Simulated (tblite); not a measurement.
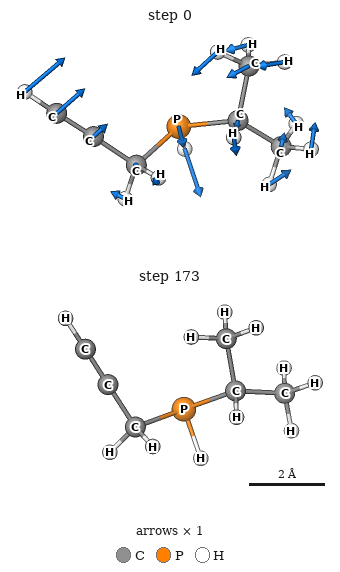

The structure of C6H11P before (top) and after (bottom) a relaxation, at one scale. The blue arrows give the displacements, at their true length.

The picture is a ball-and-stick view, seen at a tilt.

All numbers below come from tblite 0.8.0, GFN2-xTB geometry optimisation, gas phase. 

Summarise the run.

Answer. The largest move after the best rigid fit is that of an H atom, 1.62 Å. Largest moves by element: H 1.62 Å, C 1.03 Å, P 0.69 Å. Near-neighbour distances that change, for instance: H–P 1.473 → 1.407 Å, C–P 1.832 → 1.878 Å, C–H 1.128 → 1.089 Å, C–H 1.082 → 1.049 Å. Bond angles that change, for instance: C–P–H 112.2° → 94.0°, C–P–H 110.3° → 93.0°, C–P–C 108.3° → 99.7°. After 173 geometry steps the energy has fallen by 107.4 kJ/mol.

Time and hardware: the GFN2-xTB geometry optimisation behind this (18 atoms in its input) took 0.94 s on one thread of Arm Neoverse V2, with a peak memory of 0.18 GiB. The host was shared with other jobs.
